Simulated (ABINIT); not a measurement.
RbRe₃

```xyz
8
Lattice="5.3825 0.0000 0.0000 0.0000 5.3825 0.0000 0.0000 0.0000 5.3825" Properties=species:S:1:pos:R:3 pbc="T T T"
Rb    0.0000    0.0000    0.0000
Rb    2.6912    2.6912    2.6912
Re    2.6912    0.0000    0.0000
Re    0.0000    2.6912    2.6912
Re    0.0000    2.6912    0.0000
Re    2.6912    0.0000    2.6912
Re    0.0000    0.0000    2.6912
Re    2.6912    2.6912    0.0000
```

Space group Im-3m; a generated structure, not necessarily the stable one.

These are results of ABINIT 10.8.3, ABINIT Kohn-Sham DFT of a periodic cell, RPBE, JTH PAW PBE v2.0, not measurements.

Question: Predict the valence pseudo-density between the atoms.

Answer: Rb–Re (2.69 Å): the density is about 0.35 e/Å³ at the midpoint.
Re–Re (2.69 Å): the density is about 0.47 e/Å³ at the midpoint.

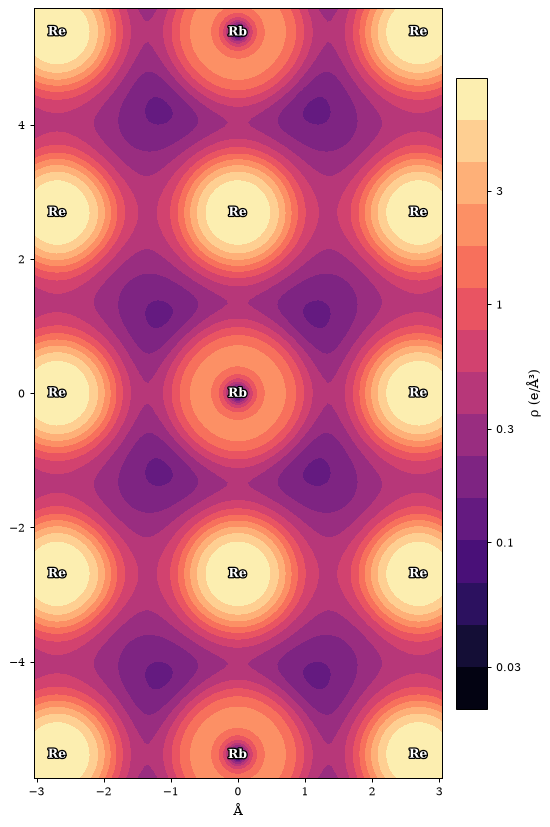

Computed valence pseudo-density on the (001) plane of the conventional cell. 

The RPBE single point behind this (4 atoms in its input) needed 45 s of wall time on one thread of Arm Neoverse V2. The command was `abinit run.abi > log 2>&1`. The host was shared, so the time is rough.
